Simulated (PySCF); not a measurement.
Single-point calculation of BSiNH7 (charge −1)

System: BSiNH7, charge −1, SMILES [BH3-]N[SiH3].
Method: CASSCF/6-31G*, RHF (PySCF 2.14.0).

The geometry comes from this level: GFN2-xTB. Figures and captions count atoms from 1; the log counts them from 0 in places.

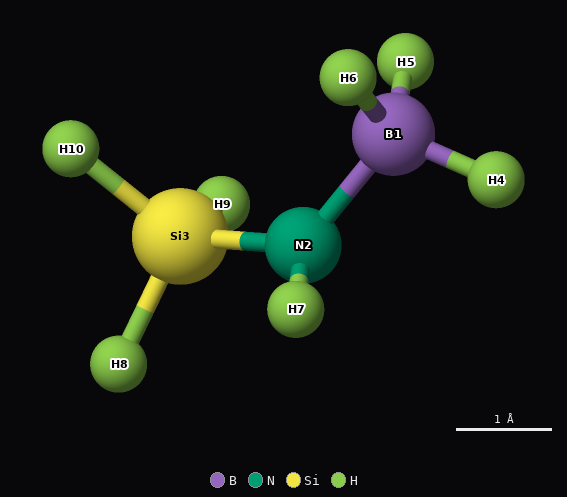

**Figure 1.** The input geometry (ball-and-stick view, seen at a tilt; atoms are numbered from 1 in the order of the input). Bond lengths as drawn: B–H 1.22 to 1.23 Å, B–N 1.57 Å, H–N 1.01 Å, H–Si 1.48 to 1.50 Å and N–Si 1.67 Å.

## Input (job.py)
```python
import numpy
from pyscf import gto, scf, mp, mcscf

molecule = gto.Mole()
molecule.atom = '''
B   -0.793150   0.869830  -0.924190
N    0.010570  -0.395850  -0.473620
Si   0.646720  -0.688680   1.046850
H   -1.530790   0.547840  -1.845470
H   -1.439730   1.284740   0.017350
H   -0.014500   1.739080  -1.310270
H    0.515080  -0.786550  -1.255720
H    1.373650  -1.992680   1.003330
H   -0.411740  -0.814970   2.071310
H    1.643890   0.237240   1.670420
'''
molecule.charge = -1
molecule.verbose = 4
molecule.max_memory = 1860
molecule.basis = '6-31g*'
molecule.build()

myscf = scf.RHF(molecule)
myscf.conv_tol = 1e-10
myscf.kernel()
if not myscf.converged:
    myscf = myscf.newton().run(myscf.mo_coeff, myscf.mo_occ)

pt = mp.MP2(scf.addons.convert_to_uhf(myscf)).run()
noons, natorbs = mcscf.addons.make_natural_orbitals(pt)
print('natural occupations', numpy.round(noons[:40], 4))
cas = mcscf.CASSCF(myscf, 4, 4)
cas.fix_spin_(ss=0.0)
cas.natorb = True
cas.kernel(natorbs)
etot = cas.e_tot
print('Final energy', etot)
```

Machine: 1 thread of Arm Neoverse V1, 24 GiB of memory available, shared host.

Command:
```bash
OMP_NUM_THREADS=1 python job.py
```

## Output
```
PySCF version 2.14.0

[INPUT] num. atoms = 10
[INPUT] num. electrons = 34
[INPUT] charge = -1
[INPUT] spin (= nelec alpha-beta = 2S) = 0
[INPUT] symmetry False subgroup None
[INPUT] Mole.unit = angstrom
[INPUT] Symbol           X                Y                Z      unit          X                Y                Z       unit  Magmom
[INPUT]  1 B     -0.793150000000   0.869830000000  -0.924190000000 AA   -1.498836275699   1.643740474930  -1.746465987062 Bohr   0.0
[INPUT]  2 N      0.010570000000  -0.395850000000  -0.473620000000 AA    0.019974405137  -0.748048086409  -0.895012087117 Bohr   0.0
[INPUT]  3 Si     0.646720000000  -0.688680000000   1.046850000000 AA    1.222123679279  -1.301416587465   1.978259793501 Bohr   0.0
[INPUT]  4 H     -1.530790000000   0.547840000000  -1.845470000000 AA   -2.892773854223   1.035267560082  -3.487432871101 Bohr   0.0
[INPUT]  5 H     -1.439730000000   1.284740000000   0.017350000000 AA   -2.720695393320   2.427806741274   0.032786748261 Bohr   0.0
[INPUT]  6 H     -0.014500000000   1.739080000000  -1.310270000000 AA   -0.027401028806   3.286384908709  -2.476051449234 Bohr   0.0
[INPUT]  7 H      0.515080000000  -0.786550000000  -1.255720000000 AA    0.973360132241  -1.486364083277  -2.372966889139 Bohr   0.0
[INPUT]  8 H      1.373650000000  -1.992680000000   1.003330000000 AA    2.595822291009  -3.765619453898   1.896018912560 Bohr   0.0
[INPUT]  9 H     -0.411740000000  -0.814970000000   2.071310000000 AA   -0.778075834528  -1.540070099737   3.914208619073 Bohr   0.0
[INPUT] 10 H      1.643890000000   0.237240000000   1.670420000000 AA    3.106501878911   0.448318625792   3.156636312996 Bohr   0.0

nuclear repulsion = 106.588087984487
number of shells = 34
number of NR pGTOs = 133
number of NR cGTOs = 60
basis = 6-31g*
ecp = {}

******** <class 'pyscf.scf.hf.RHF'> ********
method = RHF
initial guess = minao
damping factor = 0
level_shift factor = 0
DIIS = <class 'pyscf.scf.diis.CDIIS'>
diis_start_cycle = 1
diis_space = 8
diis_damp = 0
SCF conv_tol = 1e-10
SCF conv_tol_grad = None
SCF max_cycles = 50
direct_scf = True
direct_scf_tol = 1e-13
Set gradient conv threshold to 1e-05
Initial guess from minao.
init E= -372.0083274344
  HOMO = -0.247036616654168  LUMO = 0.0813871668177262  gap/eV = 8.93687
cycle= 1 E= -372.06945884524  delta_E= -0.0611  |g|= 0.402  |ddm|= 2.44
  HOMO = -0.0831874872733076  LUMO = 0.313586052395869  gap/eV = 10.79676
cycle= 2 E= -372.116293529692  delta_E= -0.0468  |g|= 0.192  |ddm|= 0.641
  HOMO = -0.140690879218058  LUMO = 0.314106539518695  gap/eV = 12.37567
cycle= 3 E= -372.125531227502  delta_E= -0.00924  |g|= 0.0519  |ddm|=  0.2
  HOMO = -0.138111091612334  LUMO = 0.318297644520299  gap/eV = 12.41951
cycle= 4 E= -372.126422551118  delta_E= -0.000891  |g|= 0.00901  |ddm|= 0.078
  HOMO = -0.137432279786194  LUMO = 0.318019074382177  gap/eV = 12.39346
cycle= 5 E= -372.126453831665  delta_E= -3.13e-05  |g|= 0.00175  |ddm|= 0.0139
  HOMO = -0.137282681994067  LUMO = 0.318011147483234  gap/eV = 12.38918
cycle= 6 E= -372.126456077942  delta_E= -2.25e-06  |g|= 0.000472  |ddm|= 0.00478
  HOMO = -0.137276741715531  LUMO = 0.31800783030523  gap/eV = 12.38892
cycle= 7 E= -372.126456251875  delta_E= -1.74e-07  |g|= 0.000136  |ddm|= 0.00137
  HOMO = -0.13727012671705  LUMO = 0.318014990552792  gap/eV = 12.38894
cycle= 8 E= -372.126456267122  delta_E= -1.52e-08  |g|= 2.57e-05  |ddm|= 0.000478
  HOMO = -0.137266632421426  LUMO = 0.318010633283377  gap/eV = 12.38873
cycle= 9 E= -372.126456267698  delta_E= -5.76e-10  |g|= 6.15e-06  |ddm|= 8.74e-05
  HOMO = -0.137265927113715  LUMO = 0.318011244136423  gap/eV = 12.38872
cycle= 10 E= -372.126456267727  delta_E= -2.9e-11  |g|= 1.32e-06  |ddm|= 1.95e-05
  HOMO = -0.137265893476944  LUMO = 0.318011123346917  gap/eV = 12.38872
```

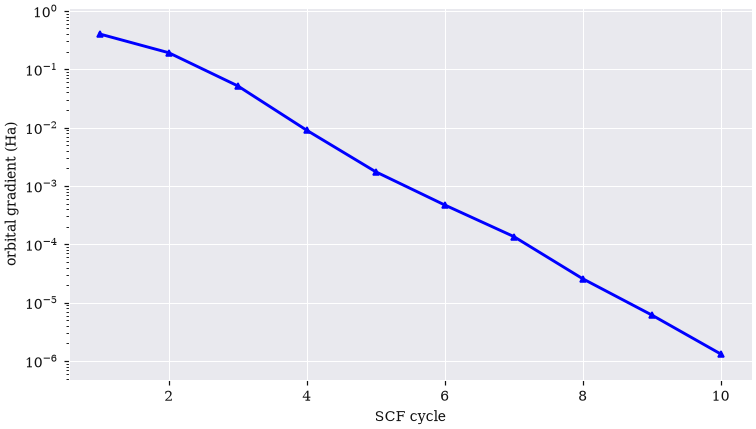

**Figure 2.** Convergence of the self-consistent field: orbital gradient against the SCF cycle. The residual falls at every step.

```
Extra cycle  E= -372.126456267728  delta_E= -1.36e-12  |g|= 5.51e-07  |ddm|= 2.58e-06
converged SCF energy = -372.126456267728

******** <class 'pyscf.mp.ump2.UMP2'> ********
nocc = (np.int64(17), np.int64(17)), nmo = (60, 60)
E(UMP2) = -372.478059875019  E_corr = -0.351603607291374
E(SCS-UMP2) = -372.481102229394  E_corr = -0.354645961665643
E_corr(same-spin) = -0.0776288850969297
E_corr(oppo-spin) = -0.273974722194444
natural occupations [2.     1.9999 1.9999 1.9998 1.9996 1.9996 1.9996 1.9862 1.9836 1.9816
 1.9812 1.9791 1.9774 1.977  1.9644 1.96   1.9585 0.028  0.0241 0.0226
 0.0181 0.014  0.013  0.0126 0.0114 0.0111 0.0087 0.0082 0.0072 0.0071
 0.0065 0.0062 0.0052 0.0051 0.0048 0.0046 0.0045 0.0038 0.0027 0.0024]

******** <class 'pyscf.mcscf.mc1step.CASSCF'> ********
CAS (2e+2e, 4o), ncore = 15, nvir = 41
max_cycle_macro = 50
max_cycle_micro = 4
conv_tol = 1e-07
conv_tol_grad = None
orbital rotation max_stepsize = 0.02
orbital rotation threshold for CI restart = 0.01
augmented hessian ah_max_cycle = 30
augmented hessian ah_conv_tol = 1e-12
augmented hessian ah_linear dependence = 1e-14
augmented hessian ah_level shift = 1e-08
augmented hessian ah_start_tol = 2.5
augmented hessian ah_start_cycle = 3
augmented hessian ah_grad_trust_region = 3
kf_trust_region = 3
kf_interval = 4
ci_response_space = 4
ci_grad_trust_region = 3
with_dep4 0
natorb = True
canonicalization = True
sorting_mo_energy = False
ao2mo_level = 2
internal_rotation = False
******** <class 'pyscf.fci.addons.SpinPenaltyFCISolver'> ********
max. cycles = 50
conv_tol = 1e-08
davidson only = True
linear dependence = 1e-12
level shift = 0.001
max iter space = 12
nroots = 1
pspace_size = 400
spin = None
CASCI E = -372.154421608084  S^2 = 0.0000000
Set conv_tol_grad to 0.000316228
macro iter   1 ( 21 JK    4 micro), CASSCF E = -372.163152385940  dE = -8.73077786e-03  S^2 = 0.0000000
               |grad[o]|=0.0377  |grad[c]|=0.0237  |ddm|=0.00943  |maxRot[o]|= 0.16
macro iter   2 ( 21 JK    4 micro), CASSCF E = -372.165172480234  dE = -2.02009429e-03  S^2 = 0.0000000
               |grad[o]|=0.0212  |grad[c]|=0.00817  |ddm|=0.00517  |maxRot[o]|=0.159
macro iter   3 ( 21 JK    4 micro), CASSCF E = -372.165991812504  dE = -8.19332270e-04  S^2 = 0.0000000
               |grad[o]|=0.0165  |grad[c]|=0.0193  |ddm|=0.0101  |maxRot[o]|=0.0448
macro iter   4 ( 21 JK    4 micro), CASSCF E = -372.166124326793  dE = -1.32514289e-04  S^2 = 0.0000000
               |grad[o]|=0.0091  |grad[c]|=0.0144  |ddm|=0.00817  |maxRot[o]|=0.0176
macro iter   5 ( 21 JK    4 micro), CASSCF E = -372.166171503773  dE = -4.71769803e-05  S^2 = 0.0000000
               |grad[o]|=0.00736  |grad[c]|=0.0134  |ddm|=0.00751  |maxRot[o]|=0.0101
macro iter   6 ( 21 JK    4 micro), CASSCF E = -372.166188077122  dE = -1.65733491e-05  S^2 = 0.0000000
               |grad[o]|=0.00683  |grad[c]|=0.0129  |ddm|=0.00701  |maxRot[o]|=0.00611
macro iter   7 ( 21 JK    4 micro), CASSCF E = -372.166188912295  dE = -8.35173296e-07  S^2 = 0.0000000
               |grad[o]|=0.00661  |grad[c]|=0.0125  |ddm|=0.00667  |maxRot[o]|=0.00937
macro iter   8 ( 21 JK    4 micro), CASSCF E = -372.166237953664  dE = -4.90413685e-05  S^2 = 0.0000000
               |grad[o]|=0.00648  |grad[c]|=0.014  |ddm|=0.00764  |maxRot[o]|=0.0107
macro iter   9 ( 21 JK    4 micro), CASSCF E = -372.166346788988  dE = -1.08835324e-04  S^2 = 0.0000000
               |grad[o]|=0.00654  |grad[c]|=0.0135  |ddm|=0.00733  |maxRot[o]|=0.0198
macro iter  10 ( 21 JK    4 micro), CASSCF E = -372.166507949474  dE = -1.61160486e-04  S^2 = 0.0000000
               |grad[o]|=0.00634  |grad[c]|=0.0125  |ddm|=0.00652  |maxRot[o]|=0.0253
macro iter  11 ( 21 JK    4 micro), CASSCF E = -372.166683787926  dE = -1.75838452e-04  S^2 = 0.0000000
               |grad[o]|=0.00573  |grad[c]|=0.0132  |ddm|=0.00686  |maxRot[o]|=0.0219
macro iter  12 ( 21 JK    4 micro), CASSCF E = -372.166837627826  dE = -1.53839900e-04  S^2 = 0.0000000
               |grad[o]|=0.00535  |grad[c]|=0.0124  |ddm|=0.00591  |maxRot[o]|=0.0187
macro iter  13 ( 21 JK    4 micro), CASSCF E = -372.166956000568  dE = -1.18372742e-04  S^2 = 0.0000000
               |grad[o]|=0.00473  |grad[c]|=0.0117  |ddm|=0.00505  |maxRot[o]|=0.0154
macro iter  14 ( 21 JK    4 micro), CASSCF E = -372.167030919469  dE = -7.49189010e-05  S^2 = 0.0000000
               |grad[o]|=0.00408  |grad[c]|=0.0103  |ddm|=0.00405  |maxRot[o]|=0.0111
macro iter  15 ( 21 JK    4 micro), CASSCF E = -372.167070451610  dE = -3.95321409e-05  S^2 = 0.0000000
               |grad[o]|=0.00352  |grad[c]|=0.00905  |ddm|=0.00337  |maxRot[o]|=0.0071
macro iter  16 ( 21 JK    4 micro), CASSCF E = -372.167088271139  dE = -1.78195288e-05  S^2 = 0.0000000
               |grad[o]|=0.0032  |grad[c]|=0.00827  |ddm|=0.00291  |maxRot[o]|=0.00451
macro iter  17 ( 21 JK    4 micro), CASSCF E = -372.167095610545  dE = -7.33940647e-06  S^2 = 0.0000000
               |grad[o]|=0.00307  |grad[c]|=0.00789  |ddm|=0.00269  |maxRot[o]|=0.00359
macro iter  18 ( 21 JK    4 micro), CASSCF E = -372.167098220190  dE = -2.60964515e-06  S^2 = 0.0000000
               |grad[o]|=0.00303  |grad[c]|=0.00773  |ddm|=0.0026  |maxRot[o]|=0.00327
macro iter  19 ( 21 JK    4 micro), CASSCF E = -372.167098688338  dE = -4.68148073e-07  S^2 = 0.0000000
               |grad[o]|=0.00302  |grad[c]|=0.00769  |ddm|=0.0026  |maxRot[o]|=0.00317
macro iter  20 ( 21 JK    4 micro), CASSCF E = -372.167098432992  dE =  2.55346606e-07  S^2 = 0.0000000
               |grad[o]|=0.00304  |grad[c]|=0.00771  |ddm|=0.00262  |maxRot[o]|=0.00301
macro iter  21 ( 18 JK    4 micro), CASSCF E = -372.167258899416  dE = -1.60466425e-04  S^2 = 0.0000000
               |grad[o]|=0.00305  |grad[c]|=0.00242  |ddm|=0.000973  |maxRot[o]|=0.0519
macro iter  22 ( 17 JK    4 micro), CASSCF E = -372.167298467880  dE = -3.95684642e-05  S^2 = 0.0000000
               |grad[o]|=0.00198  |grad[c]|=0.00247  |ddm|=0.00066  |maxRot[o]|=0.021
macro iter  23 ( 10 JK    4 micro), CASSCF E = -372.167319080301  dE = -2.06124207e-05  S^2 = 0.0000000
               |grad[o]|=0.00129  |grad[c]|=0.00108  |ddm|=0.000395  |maxRot[o]|=0.0193
macro iter  24 (  8 JK    3 micro), CASSCF E = -372.167325855223  dE = -6.77492221e-06  S^2 = 0.0000000
               |grad[o]|=0.000717  |grad[c]|=0.000262  |ddm|=0.000155  |maxRot[o]|=0.0151
macro iter  25 (  6 JK    1 micro), CASSCF E = -372.167326039426  dE = -1.84203088e-07  S^2 = 0.0000000
               |grad[o]|=0.000122  |grad[c]|=0.00016  |ddm|=7.62e-05  |maxRot[o]|=0.00273
macro iter  26 (  3 JK    1 micro), CASSCF E = -372.167326044417  dE = -4.99051112e-09  S^2 = 0.0000000
               |grad[o]|=5.31e-05  |grad[c]|=3.95e-05  |ddm|=4.84e-05  |maxRot[o]|=0.000197
1-step CASSCF converged in  26 macro (482 JK  97 micro) steps
CASSCF canonicalization
Natural occ [1.9809337  1.97758677 0.0221778  0.01930173]
Natural orbital (expansion on meta-Lowdin AOs) in CAS space
               #1        #2        #3        #4
0 B 1s           0.00032  -0.00002   0.00004  -0.00006
0 B 2s          -0.04570  -0.00925   0.02243  -0.06470
0 B 3s          -0.00279  -0.00441   0.01580  -0.01603
0 B 2px         -0.05927   0.05746  -0.12777  -0.08897
0 B 2py          0.05926   0.04533  -0.10315   0.00989
0 B 2pz         -0.00883   0.00661  -0.01863   0.03334
0 B 3px         -0.00086   0.00474  -0.05965  -0.04768
0 B 3py         -0.01078   0.00554  -0.05942  -0.00091
0 B 3pz         -0.00904  -0.00493   0.00052   0.00595
0 B 3dxy         0.01058  -0.00454   0.00628   0.00807
0 B 3dyz         0.00171   0.00227   0.00901  -0.01914
0 B 3dz^2        0.00412   0.00110   0.00154   0.01931
0 B 3dxz        -0.00130   0.00566  -0.00739   0.00359
0 B 3dx2-y2     -0.00276   0.01853  -0.05216  -0.01724
1 N 1s           0.00396  -0.00139  -0.00038   0.00066
1 N 2s           0.40284  -0.01974   0.09445  -0.27722
1 N 3s           0.00834  -0.01003   0.03606   0.16036
1 N 2px          0.04578   0.71942   0.29646  -0.08235
1 N 2py         -0.39038   0.53399   0.17022   0.18043
1 N 2pz          0.61912   0.18344   0.15977  -0.37038
1 N 3px         -0.01632   0.07434  -0.42486  -0.11002
1 N 3py         -0.02409   0.07124  -0.36051  -0.23596
1 N 3pz          0.00455   0.00037  -0.05058   0.17527
1 N 3dxy        -0.00647   0.00440  -0.02175  -0.03718
1 N 3dyz        -0.00999   0.00734  -0.00570   0.04706
1 N 3dz^2        0.02386   0.00160   0.03468  -0.03699
1 N 3dxz         0.02281   0.01739   0.02546  -0.03069
1 N 3dx2-y2      0.00083   0.01942  -0.00240  -0.00352
2 Si 1s         -0.00016  -0.00006  -0.00011   0.00022
2 Si 2s          0.00218   0.00086  -0.00155   0.00320
2 Si 3s          0.24169   0.11079  -0.21221   0.42372
2 Si 4s         -0.02624  -0.01753   0.03406  -0.00481
2 Si 2px         0.00275  -0.00001   0.00017  -0.00013
2 Si 2py        -0.00080  -0.00113  -0.00001  -0.00000
2 Si 2pz         0.00499   0.00132   0.00032  -0.00027
2 Si 3px        -0.20343   0.11057  -0.25771  -0.32687
2 Si 3py         0.03687   0.19848  -0.37477  -0.04611
2 Si 3pz        -0.39462  -0.17360   0.25900  -0.46685
2 Si 4px         0.01323   0.03842  -0.11320  -0.00627
2 Si 4py        -0.01694   0.01352  -0.04626  -0.06414
2 Si 4pz         0.05371   0.02558  -0.06279   0.10801
2 Si 3dxy        0.00190  -0.01810   0.02522   0.00537
2 Si 3dyz        0.00000  -0.05975   0.15003   0.02040
2 Si 3dz^2       0.04830   0.03671  -0.07921   0.10622
2 Si 3dxz        0.05463  -0.03866   0.09998   0.13569
2 Si 3dx2-y2     0.01415  -0.02511   0.07383   0.04555
3 H 1s           0.01819   0.07304  -0.04836  -0.02616
3 H 2s           0.00428   0.01195  -0.01084  -0.00594
4 H 1s          -0.04044   0.00643   0.00072  -0.04546
4 H 2s          -0.00860   0.00148   0.00130  -0.02342
5 H 1s           0.03979  -0.08755   0.07045   0.02831
5 H 2s           0.00626  -0.01636   0.02356   0.00639
6 H 1s          -0.04642  -0.00709   0.02071  -0.01325
6 H 2s          -0.01084  -0.00321   0.01956  -0.04271
7 H 1s          -0.08812   0.00504  -0.01541  -0.11737
7 H 2s          -0.01271   0.00307  -0.00621  -0.03063
8 H 1s          -0.08693   0.06231  -0.12320  -0.13425
8 H 2s          -0.01233   0.02261  -0.05643  -0.03904
9 H 1s          -0.00188  -0.14907   0.26952   0.04998
9 H 2s           0.01135  -0.04019   0.09983   0.04515
<CAS-nat-orb|mo-hf>  16     8        0.45012906
<CAS-nat-orb|mo-hf>  16     11       0.58914114
<CAS-nat-orb|mo-hf>  17     15       0.40361193
<CAS-nat-orb|mo-hf>  17     17      -0.74996745
<CAS-nat-orb|mo-hf>  18     20      -0.44980601
<CAS-nat-orb|mo-hf>  18     40      -0.57739185
<CAS-nat-orb|mo-hf>  19     30      -0.45308118
CASSCF energy = -372.167326044417
CASCI E = -372.167326044417  E(CI) = -4.62954501288868  S^2 = 0.0000000
Final energy -372.16732604441694
```

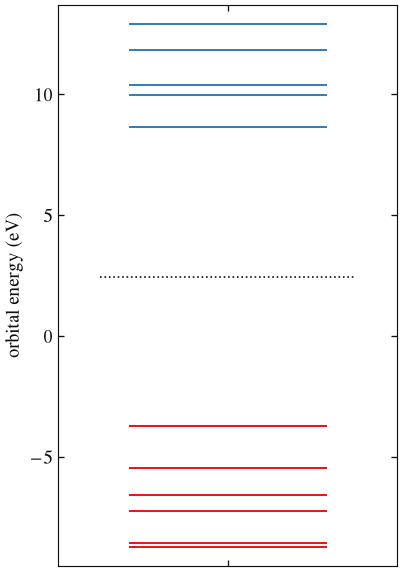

**Figure 3.** Orbital energies near the frontier (SCF reference); the dotted line parts filled from empty levels, and levels within 0.02 eV of each other stand side by side. Highest filled −3.74 eV, lowest empty 8.65 eV, 12.39 eV apart.

## Results in brief

```json
{"quantity": "outcome", "value": "converged"}
{"quantity": "total energy", "value": "−372.167326 hartree"}
{"quantity": "SCF energy", "value": "−372.126456 hartree"}
{"quantity": "CASSCF energy", "value": "−372.167326 hartree"}
{"quantity": "correlation energy", "value": "−0.040870 hartree"}
{"quantity": "basis functions", "value": "60"}
{"quantity": "HOMO of the SCF reference", "value": "−3.74 eV"}
{"quantity": "LUMO of the SCF reference", "value": "8.65 eV"}
{"quantity": "wall time", "value": "14 s"}
{"quantity": "peak memory", "value": "0.17 GiB"}
```
